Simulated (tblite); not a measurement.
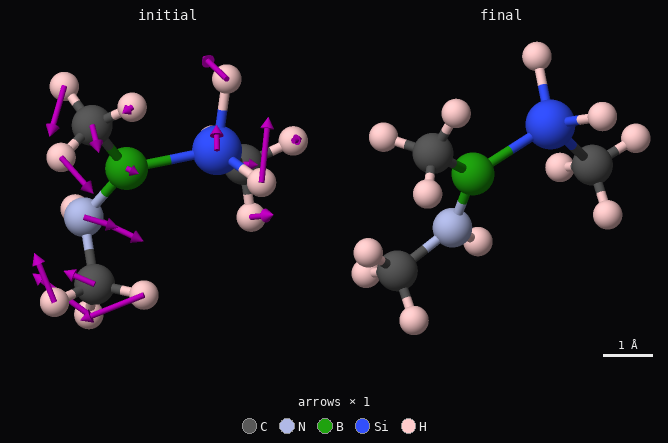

The structure of C3H12BNSi before (left) and after (right) a relaxation, at one scale. The purple arrows give the displacements, at their true length.

A ball-and-stick model, seen at a tilt.

Method: tblite 0.8.0, GFN2-xTB geometry optimisation, gas phase. 

### Describe what moved and what it gained.

After 179 geometry steps the energy has fallen by 38.5 kcal/mol. An H atom moves most after the best rigid fit: 1.57 Å. By element the largest moves are H 1.57 Å, N 0.74 Å, C 0.70 Å, Si 0.57 Å, B 0.28 Å. Near-neighbour distances that change, for instance: B–N 1.500 → 1.385 Å, C–Si 1.851 → 1.912 Å, B–Si 1.910 → 1.969 Å, C–H 1.128 → 1.086 Å. Among the angles between lasting bonds that change: C–N–B 115.1° → 129.3°, N–B–Si 127.8° → 119.3°, B–Si–H 106.9° → 114.8°. Among other motions, groups turn about B–Si by about 30°. The run took 1.1 s on 1 thread of Arm Neoverse V1 (shared host).
